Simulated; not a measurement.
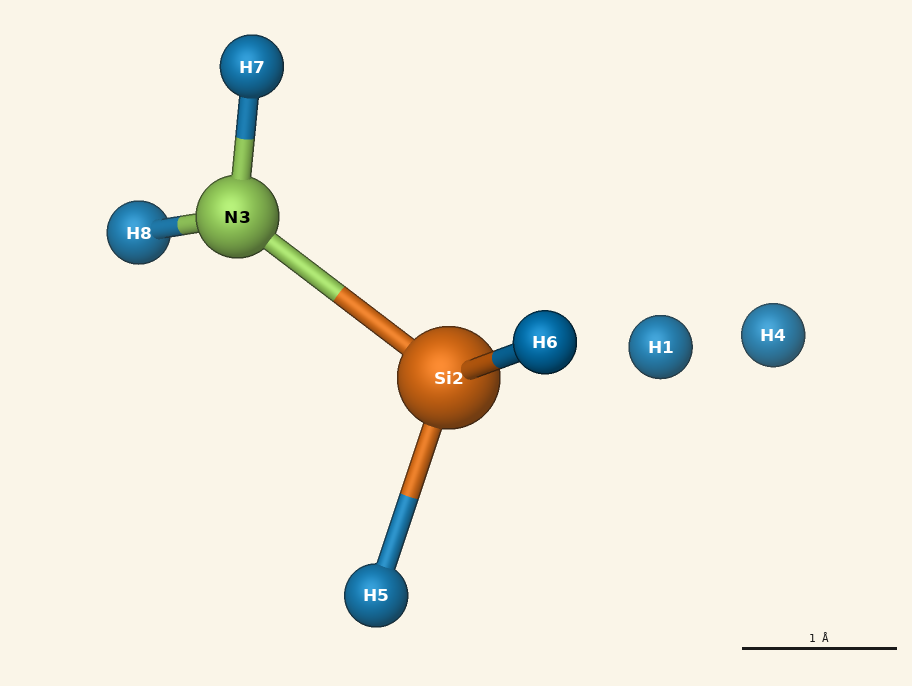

The picture comes from a calculation with the program.

Numbered structure. Charge 0, doublet. Geometry: start.

Estimate the angles N3–Si2–H5, N3–Si2–H6, H5–Si2–H6, Si2–N3–H7, Si2–N3–H8, H7–N3–H8.

```json
{"angle": "N3–Si2–H5", "degrees": "108.3"}
{"angle": "N3–Si2–H6", "degrees": "108.0"}
{"angle": "H5–Si2–H6", "degrees": "111.1"}
{"angle": "Si2–N3–H7", "degrees": "119.2"}
{"angle": "Si2–N3–H8", "degrees": "120.1"}
{"angle": "H7–N3–H8", "degrees": "110.8"}
```

Time and hardware: the PBE0-D4/def2-SVP run behind this (8 atoms in its input) took 36 s of wall time on 2 threads of Arm Neoverse V1. The host was shared, so the time is rough. The program was a development build.
